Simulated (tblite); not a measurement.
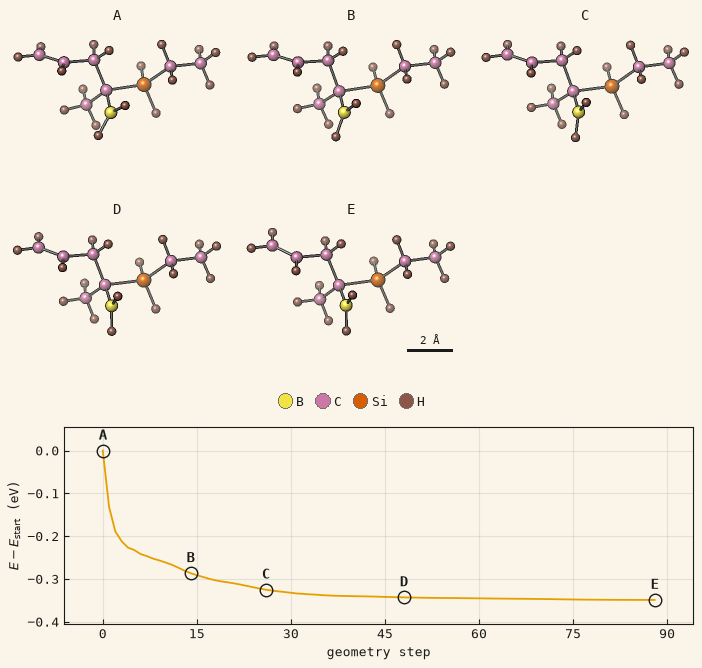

Frames of a relaxation of C$_{7}$H$_{17}$BSi, marked on the history of the run. The picture is a ball-and-stick view, seen at a tilt.

Theory: GFN2-xTB geometry optimisation, gas phase (tblite). 

Question: Describe the path.

Answer: The largest move after the best rigid fit is that of an H atom, 0.66 Å. By element the largest moves are H 0.66 Å, C 0.19 Å, B 0.08 Å, Si 0.08 Å. Some distances before and after: B–C 1.618 → 1.547 Å, C–Si 1.894 → 1.942 Å, C–H 1.125 → 1.089 Å, C–C 1.346 → 1.320 Å. Among the angles between lasting bonds that change: B–C–C 109.7° → 115.8°, B–C–Si 106.6° → 100.9°, C–C–H 119.6° → 114.5°. Among other motions, groups turn about B–C by about 30°. After 88 geometry steps the energy has fallen by 0.349 eV. The run took 3 s on 1 thread of Intel(R) Xeon(R) Processor @ 2.50GHz, on a shared host. From step 0 to 14: an H atom moves most (0.17 Å), energy −0.286 eV. From step 14 to 26: an H atom moves most (0.27 Å), energy −0.039 eV. From step 26 to 48: an H atom moves most (0.21 Å), energy −0.018 eV. From step 48 to 88: an H atom moves most (0.23 Å), energy −0.006 eV.
